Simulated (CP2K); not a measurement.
# SiH4S (Si(SH)H3) at PM6

Aim: the vertical electron affinity of SiH4S (Si(SH)H3) at PM6, from 2 runs. 

The results are computed with CP2K 2026.2.

4 further runs of the same task are left out: 1 that didn't finish, 3 set aside as unsound or not needed.

### 1 The system as given

SiH4S has 6 atoms, charge 0, and is taken as a singlet. As SMILES, `[H][Si]([H])([H])S`. The coordinates come from a GFN2-xTB relaxation.

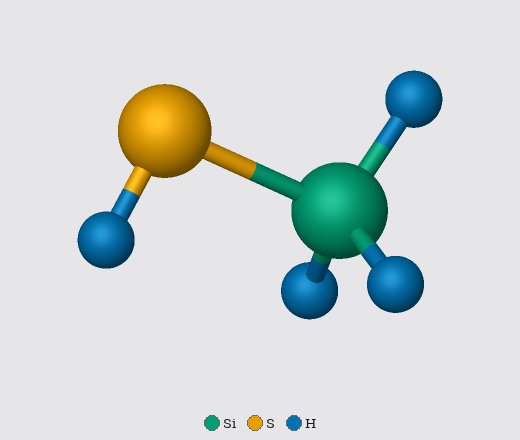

Viewed from a chosen angle; silicon teal, sulfur amber, hydrogen blue.

### 2 The energy at PM6

molecule.xyz reads:

```xyz
6

Si     0.201210    -0.014540    -0.544580
S      0.253720     0.019820     1.601470
H     -1.056810     0.059910     1.795240
H      1.606010    -0.020690    -0.909950
H     -0.503230     1.180600    -0.990160
H     -0.500900    -1.225100    -0.952020
```

qs.inp reads:

```
&FORCE_EVAL
  METHOD QUICKSTEP
  &DFT
    &QS
      METHOD PM6
      EPS_DEFAULT 1.0E-10
      &SE
        &COULOMB
          CUTOFF [angstrom] 50
          RC_RANGE [angstrom] 0
        &END COULOMB
        &EXCHANGE
          CUTOFF [angstrom] 50
          RC_RANGE [angstrom] 0
        &END EXCHANGE
      &END SE
    &END QS
    # cluster boundary conditions
    &POISSON
      PERIODIC NONE
      POISSON_SOLVER ANALYTIC
    &END POISSON
    # SCF settings
    &SCF
      SCF_GUESS ATOMIC
      EPS_SCF 1.0E-07
      MAX_SCF 50
      &OT
        MINIMIZER DIIS
        PRECONDITIONER FULL_ALL
      &END OT
      &OUTER_SCF
        EPS_SCF 1.0E-07
        MAX_SCF 5
      &END OUTER_SCF
    &END SCF
    # extra output
    &PRINT
      &MOMENTS
        PERIODIC F
        REFERENCE COM
        MAX_MOMENT 1
      &END MOMENTS
      &MO_CUBES
        NLUMO 3
        NHOMO -1
        WRITE_CUBE F
      &END MO_CUBES
      &HIRSHFELD OFF
      &END HIRSHFELD
    &END PRINT
  &END DFT
  # structure
  &SUBSYS
    &CELL
      ABC 18.7 18.4 18.8
      PERIODIC NONE
    &END CELL
    &TOPOLOGY
      COORD_FILE_NAME molecule.xyz
      COORD_FILE_FORMAT XYZ
      &CENTER_COORDINATES
      &END CENTER_COORDINATES
    &END TOPOLOGY
  &END SUBSYS
&END FORCE_EVAL
&GLOBAL
  PROJECT qs
  RUN_TYPE ENERGY
  PRINT_LEVEL MEDIUM
&END GLOBAL
```

Launch:

```console
$ OMP_NUM_THREADS=1 cp2k.psmp -i qs.inp -o qs.out
```

Output:

```text
CP2K| version string:                                       CP2K version 2026.2
[...]
 GLOBAL| Method name                                                        CP2K
[...]
 GLOBAL| Run type                                                         ENERGY
[...]
                             - Atoms:                                          6
[...]
                             - Spherical basis functions:                     22
[...]
 Number of electrons:                                                         14
[...]
     1 OT DIIS     0.15E+00    0.0     0.31637285        -9.0233068929 -9.02E+00
[...]
     8 OT DIIS     0.15E+00    0.0     0.00000005       -11.0993129291 -7.78E-13
  *** SCF run converged in     8 steps ***
  Core-core repulsion energy [eV]:                            377.92506389029296
  Core Hamiltonian energy [eV]:                              -444.36114260711184
  Two-electron integral energy [eV]:                         -471.18317188234101
  Electronic energy [eV]:                                    -679.95272854828238
  Total energy [eV]:                                         -302.02766465798942
  Atomic reference energy [eV]:                               301.77615569976251
  Heat of formation [kcal/mol]:                                -5.79993482087145
[...]
 SE_DIPOLE| Moment [Debye]          1.01000163       0.00128447       1.77925745
 SE_DIPOLE| Derivative [a.u.]       0.00000000       0.00000000       0.00000000
 *** WARNING in qs_scf_post_se.F:140 :: Printing of MO cube files not ***
 *** implemented for Semi-Empirical method.                           ***
 ENERGY| Total FORCE_EVAL ( QS ) energy [hartree]            -11.099312929107759
[...]
```

It took 0.72 s on 1 thread of Arm Neoverse V1, shared host.

### 3 The doublet anion at the same level

molecule.xyz is that of step 2.

job.inp reads:

```
&GLOBAL
   PROJECT_NAME job
   RUN_TYPE ENERGY
   PRINT_LEVEL MEDIUM
&END GLOBAL

&FORCE_EVAL
   METHOD QS
   &DFT
      CHARGE -1
      MULTIPLICITY 2
      UKS T
      # Quickstep
      &QS
         METHOD PM6
         EPS_DEFAULT 1.0E-10
         &SE
            &COULOMB
               CUTOFF [angstrom] 50
               RC_RANGE [angstrom] 0
            &END COULOMB
            &EXCHANGE
               CUTOFF [angstrom] 50
               RC_RANGE [angstrom] 0
            &END EXCHANGE
         &END SE
      &END QS
      &POISSON
         PERIODIC NONE
         POISSON_SOLVER ANALYTIC
      &END POISSON
      # SCF settings
      &SCF
         SCF_GUESS ATOMIC
         EPS_SCF 1.0E-07
         MAX_SCF 150
         ADDED_MOS 4
         &DIAGONALIZATION
            ALGORITHM STANDARD
         &END DIAGONALIZATION
         &MIXING
            METHOD DIRECT_P_MIXING
            ALPHA 0.4
         &END MIXING
      &END SCF
      # extra output
      &PRINT
         &MOMENTS
            PERIODIC F
            REFERENCE COM
            MAX_MOMENT 1
         &END MOMENTS
         &MO ON
            ENERGIES T
            OCCUPATION_NUMBERS T
            NDIGITS 6
            &EACH
               QS_SCF 0
            &END EACH
            ADD_LAST NUMERIC
         &END MO
         &HIRSHFELD OFF
         &END HIRSHFELD
      &END PRINT
   &END DFT
   &SUBSYS
      &CELL
         ABC 18.7 18.4 18.8
         PERIODIC NONE
      &END CELL
      &TOPOLOGY
         COORD_FILE_NAME molecule.xyz
         COORD_FILE_FORMAT XYZ
         &CENTER_COORDINATES
         &END CENTER_COORDINATES
      &END TOPOLOGY
   &END SUBSYS
&END FORCE_EVAL
```

Launch:

```console
$ OMP_NUM_THREADS=1 cp2k.psmp job.inp > job.out
```

Output:

```text
CP2K| version string:                                       CP2K version 2026.2
[...]
 GLOBAL| Method name                                                        CP2K
[...]
 GLOBAL| Run type                                                         ENERGY
[...]
                             - Atoms:                                          6
[...]
                             - Spherical basis functions:                     22
[...]
 Number of electrons:                                                          8
[...]
     1 P_Mix/Diag. 0.40E+00    0.0     0.45052088        -8.3883867516 -8.39E+00
[...]
    37 DIIS/Diag.  0.57E-07    0.0     0.00000006       -11.1280240671 -1.24E-13
  *** SCF run converged in    37 steps ***
  Core-core repulsion energy [eV]:                            377.92506389029296
  Core Hamiltonian energy [eV]:                              -468.77342818758825
  Two-electron integral energy [eV]:                         -423.92114031256824
  Electronic energy [eV]:                                    -680.73399834387249
  Total energy [eV]:                                         -302.80893445357947
  Atomic reference energy [eV]:                               301.77615569976251
  Heat of formation [kcal/mol]:                               -23.81644573913756
[...]
 SE_DIPOLE| Moment [Debye]          1.03082998      -0.04528490      -0.83315216
 SE_DIPOLE| Derivative [a.u.]       0.00000000       0.00000000       0.00000000
 ENERGY| Total FORCE_EVAL ( QS ) energy [hartree]            -11.128024067053129
[...]
```

It took 0.34 s on 1 thread of Arm Neoverse V1, shared host.

### 4 Outcome

Level: PM6.

| quantity | value |
| --- | --- |
| singlet SiH4S: total energy | -11.09931 Eh |
| singlet SiH4S: dipole moment | 2.05 D |
| singlet SiH4S: heat of formation | -5.8 kcal/mol |
| doublet anion: total energy | -11.12802 Eh |
| doublet anion: HOMO energy (highest over α and β) | -1.11 eV |
| doublet anion: LUMO energy (lowest over α and β) | 4.83 eV |
| doublet anion: heat of formation | -23.8 kcal/mol |
| vertical electron affinity (to the doublet anion) | 0.781 eV |

**Reading.** At fixed nuclei the extra electron is bound by 0.78 eV (75.4 kJ/mol). A minimal valence basis can't be trusted even for the sign of an electron affinity.
